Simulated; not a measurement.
# Barriers and T(E) in Si/CeO2/NiSi2, part 2 of 5

Wanted: barrier heights, local density of states and T(E) for Si/CeO2/NiSi2. The semiconductor is Si diamond(111), undoped, with its far face capped by hydrogen, and the metal is NiSi2 fluorite(111), with CeO2 fluorite(111) between them (whole trilayers). After relaxation the nearest pair at the metal is Si–O at 1.70 Å, along the normal. The common net has a side of 3.861 Å, which strains the semiconductor by -0.2 %, the layer between by +0.0 % and the metal by +0.6 %, against typed lattice constants near PBE's. The first steps treat the bulk crystals alone.

PBE DFT, plane waves, PAW files (the session's first sound run).

So far. Step 2 (The strained electrode, 6 atoms, electrode Si …): Little changed from the start: no atom moved by 0.005 Å and no cell edge by 0.1 %.

**4. Relaxation**

System of this step: Si/CeO2/NiSi2. The cell holds 21 atoms: 9 Si, 6 O, 3 Ce, 2 Ni and 1 H. Cell: a = 3.861 Å, b = 3.861 Å, c = 38.539 Å, α = 90.0°, β = 90.0°, γ = 120.0°. Vacuum lies along c.

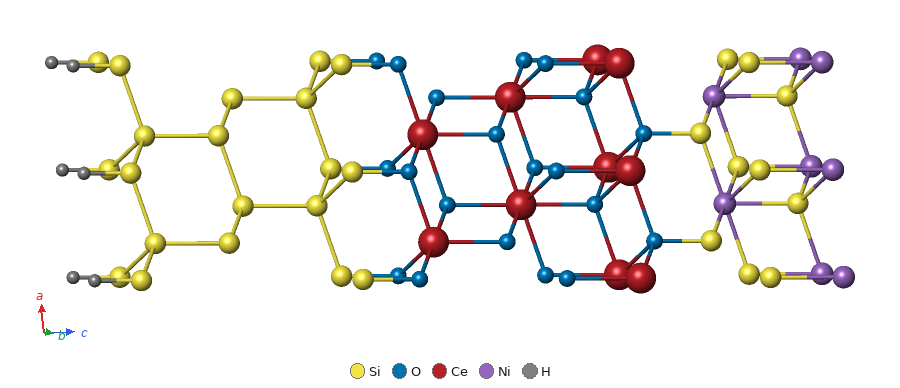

The cell of this step (silicon yellow, oxygen blue, cerium red, nickel purple, hydrogen grey). 2×1×1 cells are drawn. Some periodic images of atoms are drawn too.

The bonds at the contact set its dipole, and with it the barrier heights, so the interface is relaxed first in a short slab. The dipole correction removes the field between the unlike outer faces.

The input, input.yaml:

```yaml
crystal:
  lattice:
    - [3.861, 0.0, 0.0]
    - [-1.9305, 3.343724084, 0.0]
    - [0.0, 0.0, 38.5385969042]
  atoms:
    - { symbol: Si, position: [0.0, 0.0, 0.2075841012] }
    - { symbol: Si, position: [0.33333333, 0.66666667, 0.2280962312] }
    - { symbol: Si, position: [0.33333333, 0.66666667, 0.2896326213] }
    - { symbol: Si, position: [0.66666667, 0.33333333, 0.3101447514] }
    - { symbol: Si, position: [0.66666667, 0.33333333, 0.3716811415] }
    - { symbol: Si, position: [0.0, 0.0, 0.3921932715] }
    - { symbol: O, position: [0.0, 0.0, 0.4394186545] }
    - { symbol: Ce, position: [0.33333333, 0.66666667, 0.4598671149] }
    - { symbol: O, position: [0.66666667, 0.33333333, 0.4803155753] }
    - { symbol: O, position: [0.33333333, 0.66666667, 0.5212124961] }
    - { symbol: Ce, position: [0.66666667, 0.33333333, 0.5416609565] }
    - { symbol: O, position: [0.0, 0.0, 0.5621094169] }
    - { symbol: O, position: [0.66666667, 0.33333333, 0.6030063377] }
    - { symbol: Ce, position: [0.0, 0.0, 0.623454798] }
    - { symbol: O, position: [0.33333333, 0.66666667, 0.6439032584] }
    - { symbol: Si, position: [0.33333333, 0.66666667, 0.6911286415] }
    - { symbol: Ni, position: [0.66666667, 0.33333333, 0.7113860929] }
    - { symbol: Si, position: [0.0, 0.0, 0.7316435444] }
    - { symbol: Si, position: [0.66666667, 0.33333333, 0.7721584473] }
    - { symbol: Ni, position: [0.0, 0.0, 0.7924158988] }
    - { symbol: H, position: [0.0, 0.0, 0.1686620822] }
kpoints:
  mp_grid: { grid: [8, 8, 1] }
scf:
  occupations: { method: fermi_dirac, width: 0.1 }
  max_iter: 150
hamiltonian:
  xc: pbe
efield:
  axis: 3
  dipole_correction: true
relax:
  f_tol: 0.04
  max_steps: 60
output:
  forces: true
```

The run is started by

```bash
$ dft run input.yaml --threads 8 --pin off --max-ram 24576MiB --backend cpu --events-out ev --progress --plain --runs-dir out
```

Numbers of over 12 decimals in the logs are rounded to 6 here.

Output:

```text
band count auto-derived: 100 (N_el = 145.0; filled up to band 73; 94 by the electrons, moments and atoms)
[...]
Crystal: 21 atoms, lattice volume = 497.538 Å³
Basis set: ecut = 420 eV, 9789 PW (Γ), exchange–correlation on 54×54×540 points (8 copies of the dense FFT grid, shifted against one another)
Bands: 100, of which v1, the nominal top of the filled ones, is band 73 counted from 1 (72 counted from 0)
Symmetry: 6 space group operations
[...]
k-points: 10 of 64 (time reversal used)
[...]
SCF iter   1: F=—  HF=-40564.897800 eV  |F-HF|=—  |Δ(HF+E_count)|=         —  Δρ=8.30e-3  dr2=1.83e0  ethr=1.77e-3  p=-0.046 e·Å  D=-1.68e-2 V/Å  ΔV_dip=0.65 eV  dr2_dipole=1.53e-1  V_vac-E_F(+/−)=4.09/3.45 eV  ⟨swp⟩=8.6  Hψ=4901  notcnv=0
efield: sawtooth ramp at fractional position 0.9305 (placed from the atoms, in the widest stretch of the axis that holds none; the zero of the levels goes with the place), width 0.1000; the density the first Hamiltonian is built on has a dipole p = -0.046 e·Å; the dipole correction subtracts the counter field D = -1.68e-2 V/Å, which shifts the + side's vacuum level by +0.65 eV against the − side's; the planar-averaged density in the ramp window peaks in size at 5.9e-5 e/Å³
[...]
SCF iter   2: F=—  HF=-40564.925998 eV  |F-HF|=—  |Δ(HF+E_count)|=   2.82e-2  Δρ=4.28e-3  dr2=3.47e-1  ethr=1.26e-3  p=0.023 e·Å  D=8.29e-3 V/Å  ΔV_dip=-0.32 eV  dr2_dipole=5.37e-3  V_vac-E_F(+/−)=4.00/4.32 eV  ⟨swp⟩=3.7  Hψ=1480  notcnv=0
[...]
SCF iter   8: F=-40564.875189 eV  HF=-40564.875202 eV  |F-HF|=1.31e-5  |Δ(HF+E_count)|=   3.06e-5  Δρ=3.15e-5  dr2=1.59e-5  ethr=2.76e-8  p=-0.022 e·Å  D=-8.11e-3 V/Å  ΔV_dip=0.31 eV  dr2_dipole=6.77e-6  V_vac-E_F(+/−)=4.00/3.69 eV  ⟨swp⟩=3.7  Hψ=3748  notcnv=0
SCF 1 converged in 8 iterations: F = -40564.875189 eV  dr2 = 1.59e-5
[...]
relax step   1: F+E_penalty+E_count = -40564.87518907 eV  Δ(F+E_penalty+E_count) = +0.000e0 eV  max|allowed force component| = 3.118e0 eV/Å  Δτ_max = 0.0000 Å  (8 SCF iters, dr2 threshold 4.00e-5 eV, accepted)
[...]
SCF iter   1: F=—  HF=-40565.796484 eV  |F-HF|=—  |Δ(HF+E_count)|=         —  Δρ=1.98e-2  dr2=3.65e0  ethr=2.51e-3  p=-0.022 e·Å  D=-8.11e-3 V/Å  ΔV_dip=0.31 eV  dr2_dipole=6.13e-2  V_vac-E_F(+/−)=3.97/3.66 eV  ⟨swp⟩=1.0  Hψ=4235  notcnv=0
efield: sawtooth ramp at fractional position 0.9305 (handed on by an earlier solve), width 0.1000; the density the first Hamiltonian is built on has a dipole p = -0.022 e·Å; the dipole correction subtracts the counter field D = -8.11e-3 V/Å, which shifts the + side's vacuum level by +0.31 eV against the − side's; the planar-averaged density in the ramp window peaks in size at 9.9e-6 e/Å³
[...]
SCF iter   2: F=—  HF=-40565.673785 eV  |F-HF|=—  |Δ(HF+E_count)|=   1.23e-1  Δρ=1.13e-2  dr2=1.41e0  ethr=2.51e-3  p=-0.028 e·Å  D=-1.01e-2 V/Å  ΔV_dip=0.39 eV  dr2_dipole=2.34e-1  V_vac-E_F(+/−)=4.20/3.81 eV  ⟨swp⟩=2.6  Hψ=2006  notcnv=0
[...]
SCF iter   9: F=-40565.592006 eV  HF=-40565.592007 eV  |F-HF|=1.01e-6  |Δ(HF+E_count)|=   3.23e-6  Δρ=3.53e-5  dr2=7.35e-6  ethr=6.90e-8  p=-0.018 e·Å  D=-6.46e-3 V/Å  ΔV_dip=0.25 eV  dr2_dipole=1.49e-6  V_vac-E_F(+/−)=4.19/3.94 eV  ⟨swp⟩=3.0  Hψ=3812  notcnv=0
SCF 2 converged in 9 iterations: F = -40565.592006 eV  dr2 = 7.35e-6
relax step   2: F+E_penalty+E_count = -40565.59200584 eV  Δ(F+E_penalty+E_count) = -7.168e-1 eV  max|allowed force component| = 1.681e0 eV/Å  Δτ_max = 0.1954 Å  (9 SCF iters, dr2 threshold 1.00e-4 eV, accepted)
[...]
SCF iter   8: F=-40565.886428 eV  HF=-40565.886437 eV  |F-HF|=9.14e-6  |Δ(HF+E_count)|=   8.51e-6  Δρ=5.60e-5  dr2=2.76e-5  ethr=6.90e-8  p=-0.020 e·Å  D=-7.41e-3 V/Å  ΔV_dip=0.29 eV  dr2_dipole=7.95e-8  V_vac-E_F(+/−)=4.33/4.04 eV  ⟨swp⟩=3.7  Hψ=4243  notcnv=0
SCF 3 converged in 8 iterations: F = -40565.886428 eV  dr2 = 2.76e-5
relax step   3: F+E_penalty+E_count = -40565.88642783 eV  Δ(F+E_penalty+E_count) = -2.944e-1 eV  max|allowed force component| = 6.271e-1 eV/Å  Δτ_max = 0.1933 Å  (8 SCF iters, dr2 threshold 1.00e-4 eV, accepted)
[...]
relax step   4: F+E_penalty+E_count = -40565.93544526 eV  Δ(F+E_penalty+E_count) = -4.902e-2 eV  max|allowed force component| = 4.606e-1 eV/Å  Δτ_max = 0.1361 Å  (8 SCF iters, dr2 threshold 5.47e-5 eV, accepted)
[...]
relax step   5: F+E_penalty+E_count = -40565.96621273 eV  Δ(F+E_penalty+E_count) = -3.077e-2 eV  max|allowed force component| = 1.312e-1 eV/Å  Δτ_max = 0.0730 Å  (7 SCF iters, dr2 threshold 2.95e-5 eV, accepted)
[...]
relax step   6: F+E_penalty+E_count = -40565.97004241 eV  Δ(F+E_penalty+E_count) = -3.830e-3 eV  max|allowed force component| = 1.449e-1 eV/Å  Δτ_max = 0.0460 Å  (10 SCF iters, accepted)
[...]
relax step   7: F+E_penalty+E_count = -40565.97168568 eV  Δ(F+E_penalty+E_count) = -1.643e-3 eV  max|allowed force component| = 4.872e-2 eV/Å  Δτ_max = 0.0241 Å  (8 SCF iters, dr2 threshold 1.70e-6 eV, accepted)
SCF iter   1: F=—  HF=-40565.971868 eV  |F-HF|=—  |Δ(HF+E_count)|=         —  Δρ=4.03e-4  dr2=1.84e-3  ethr=1.03e-5  p=-0.039 e·Å  D=-1.42e-2 V/Å  ΔV_dip=0.55 eV  dr2_dipole=2.41e-5  V_vac-E_F(+/−)=4.47/3.92 eV  ⟨swp⟩=2.2  Hψ=1967  notcnv=0
[...]
SCF iter   7: F=-40565.971879 eV  HF=-40565.971879 eV  |F-HF|=1.25e-7  |Δ(HF+E_count)|=   3.78e-7  Δρ=3.13e-6  dr2=8.98e-8  ethr=6.90e-11  p=-0.039 e·Å  D=-1.42e-2 V/Å  ΔV_dip=0.55 eV  dr2_dipole=1.92e-8  V_vac-E_F(+/−)=4.47/3.92 eV  ⟨swp⟩=5.1  Hψ=4009  notcnv=0
[...]
SCF 8 converged in 7 iterations: F = -40565.971879 eV  dr2 = 8.98e-8
relax step   8: F+E_penalty+E_count = -40565.97187935 eV  Δ(F+E_penalty+E_count) = -1.937e-4 eV  max|allowed force component| = 6.785e-3 eV/Å  Δτ_max = 0.0055 Å  (7 SCF iters, accepted)
SCF converged after 7 iterations
Free energy (F): -40565.971879 eV
[...]
Internal energy: -40565.356861 eV  (E = F + TS)
E sigma→0 (E₀):  -40565.664370 eV
Entropy (-TS):   -0.615018 eV (-29.287 meV/atom)
Fermi energy:    5.214748 eV
Dipole field:    D = -0.014339 V/Å  (p = -0.039425 e·Å, saw-weighted, corrected)
Work function:   Φ+ = 4.4686 eV   Φ− = 3.9162 eV
Levels:          The Fermi level and band energies are counted from a zero that moves with the ramp; work functions are not
Vacuum region:   at the solve's end the planar-averaged density reaches 1.29e-5 e/Å³ inside the ramp window [0.9046, 0.0565] (bound 1e-5 e/Å³); by the running means of the window's planes the mean density over a ramp is at most 1.24e-5 e/Å³, which is held to the bound (the quickstart, § The vacuum guard, A window that rings)
[...]
--- Forces (eV/Å), atoms counted from 1 ---
  atom   1  Si     0.00000000    -0.00000000     0.00045534
  atom   2  Si     0.00000000     0.00000000     0.00003261
  atom   3  Si     0.00000000    -0.00000000     0.00090483
  atom   4  Si     0.00000000     0.00000000    -0.00082214
  atom   5  Si     0.00000000    -0.00000000     0.00148455
  atom   6  Si     0.00000000     0.00000000     0.00168248
  atom   7  O      0.00000000    -0.00000000    -0.00335818
  atom   8  Ce     0.00000000    -0.00000000     0.00084310
  atom   9  O     -0.00000000     0.00000000    -0.00274958
  atom  10  O      0.00000000    -0.00000000     0.00010476
  atom  11  Ce     0.00000000    -0.00000000     0.00526671
  atom  12  O      0.00000000     0.00000000    -0.00204512
  atom  13  O      0.00000000    -0.00000000    -0.00549810
  atom  14  Ce     0.00000000     0.00000000     0.00678688
  atom  15  O     -0.00000000     0.00000000     0.00118972
  atom  16  Si    -0.00000000     0.00000000    -0.00582120
  atom  17  Ni     0.00000000    -0.00000000     0.00063632
  atom  18  Si     0.00000000     0.00000000    -0.00015974
  atom  19  Si     0.00000000    -0.00000000     0.00209409
  atom  20  Ni     0.00000000    -0.00000000     0.00011142
  atom  21  H      0.00000000     0.00000000    -0.00110389
  max |Σ_I F_I| component: 3.48e-5 eV/Å
--- Relaxed structure (8 steps of the walk, 8 accepted, 0 SCFs on fresh bases) ---
  F+E_penalty+E_count = -40565.97187935 eV   max|allowed force component| = 6.785e-3 eV/Å
  atoms:
    - { symbol: Si, position: [1.873184211890966e-17, -3.1720657842740286e-17, 0.201827] }
    - { symbol: Si, position: [0.333333, 0.666667, 0.221555] }
    - { symbol: Si, position: [0.333333, 0.666667, 0.282865] }
    - { symbol: Si, position: [0.666667, 0.333333, 0.303071] }
    - { symbol: Si, position: [0.666667, 0.333333, 0.364438] }
    - { symbol: Si, position: [1.7049144302285262e-17, -3.1720657842740286e-17, 0.385122] }
    - { symbol: O, position: [1.2601169045904335e-17, -3.1720657842740286e-17, 0.428871] }
    - { symbol: Ce, position: [0.333333, 0.666667, 0.462654] }
    - { symbol: O, position: [0.666667, 0.333333, 0.477854] }
    - { symbol: O, position: [0.333333, 0.666667, 0.521103] }
    - { symbol: Ce, position: [0.666667, 0.333333, 0.544003] }
    - { symbol: O, position: [3.0648241449920106e-17, -3.172065784274013e-17, 0.565665] }
    - { symbol: O, position: [0.666667, 0.333333, 0.608027] }
    - { symbol: Ce, position: [2.810894854157543e-17, -3.1720657842742776e-17, 0.625026] }
    - { symbol: O, position: [0.333333, 0.666667, 0.654605] }
    - { symbol: Si, position: [0.333333, 0.666667, 0.698801] }
    - { symbol: Ni, position: [0.666667, 0.333333, 0.720503] }
    - { symbol: Si, position: [3.249566390006412e-17, -3.17206578427403e-17, 0.736643] }
    - { symbol: Si, position: [0.666667, 0.333333, 0.781130] }
    - { symbol: Ni, position: [2.9567850223713734e-17, -3.1720657842740286e-17, 0.795127] }
    - { symbol: H, position: [1.8578786419872458e-17, -3.1720657842740286e-17, 0.162786] }
```

The job ended after 66 s (8 threads of Arm Neoverse V1, shared host; peak memory 2.2 GiB).

This run has no spin polarisation although its electron count is odd.

The steps of the relaxation:

| step | energy less that of the first step (eV) | largest force component (eV/Å) |
| --- | --- | --- |
| 1 | 0.0000 | 3.1178 |
| 2 | -0.7168 | 1.6807 |
| 3 | -1.0112 | 0.6271 |
| 4 | -1.0603 | 0.4606 |
| 5 | -1.0910 | 0.1312 |
| 6 | -1.0949 | 0.1449 |
| 7 | -1.0965 | 0.0487 |
| 8 | -1.0967 | 0.0068 |

The run keeps the 6 symmetry operations that it works with, so distortions that break them were not tested.

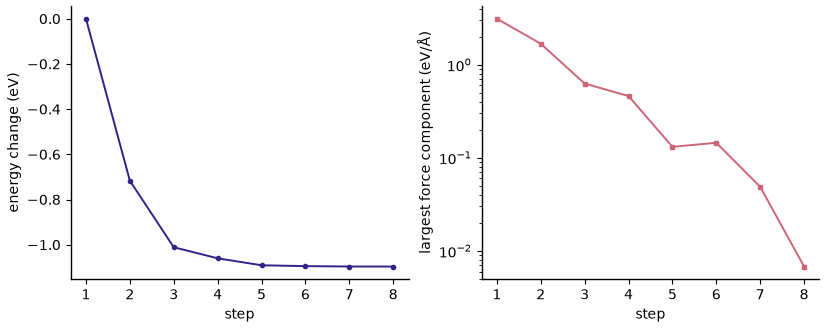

Energy and largest force along the relaxation.

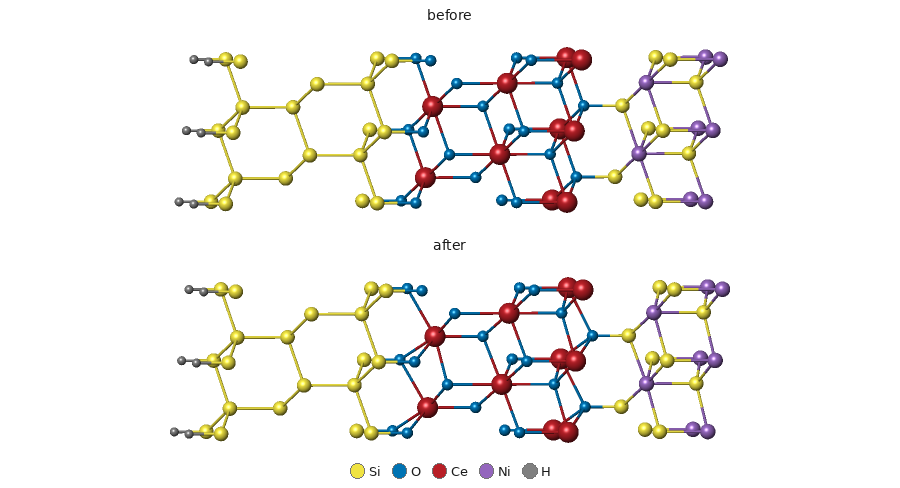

Before and after, at one scale.

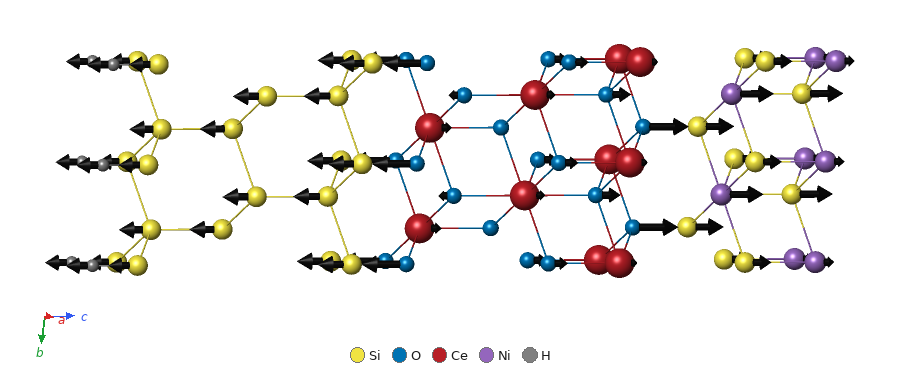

Displacements in the relaxation, exaggerated; the longest in the cell stands for 0.41 Å. 1×2×1 cells are drawn. Some periodic images of atoms are drawn too.

The atoms that moved most (Å):

| atom | dx | dy | dz | length |
| --- | --- | --- | --- | --- |
| O15 | 0.000 | 0.000 | 0.412 | 0.412 |
| O7 | 0.000 | 0.000 | -0.406 | 0.406 |
| Ni17 | 0.000 | 0.000 | 0.351 | 0.351 |
| Si19 | 0.000 | 0.000 | 0.346 | 0.346 |
| Si16 | 0.000 | 0.000 | 0.296 | 0.296 |
| Si5 | 0.000 | 0.000 | -0.279 | 0.279 |
| Si4 | 0.000 | 0.000 | -0.273 | 0.273 |
| Si6 | 0.000 | 0.000 | -0.273 | 0.273 |

This step gave:

```
free energy  : -40565.9719 eV
Fermi energy : 5.215 eV
```

The largest force component on a free atom ends at 0.0068 eV/Å. At one or more of this run's solves the program warned of density in the dipole ramp over its bound, where dipole, forces and levels can be off.

(Part 2 of 5 ends here.)

[Logs are printed without paths, hosts, clocks, repeated set-up lines and the standing remarks that a program may print on its own settings, such as how far it seeks lower states.]

[Hosts, paths, dates, database ids (printed as entryN), source tags and the programs' standing remarks are cut or masked in the printed files.]
